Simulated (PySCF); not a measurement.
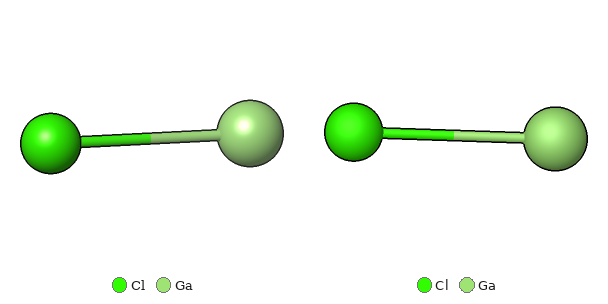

Simulated data, not a measurement (program: PySCF).

The same structure drawn twice, from different directions.

Question: Which formula does it have?

Answer: GaCl, 2 atoms: 1 gallium and 1 chlorine.

Question: Write the SMILES.

Answer: [Cl][Ga]

Question: How many bonds of each kind are drawn?

Answer: 1 Cl–Ga.

Question: Give the symmetry (Schoenflies symbol).

Answer: C∞v.

Time and hardware: the PBE0-D3(BJ)/def2-SVP geometry optimisation behind this (2 atoms in its input) needed 2.9 s of wall time on one thread of Intel Xeon Platinum 8488C, with a peak memory of 0.27 GiB. The host was shared with other jobs.
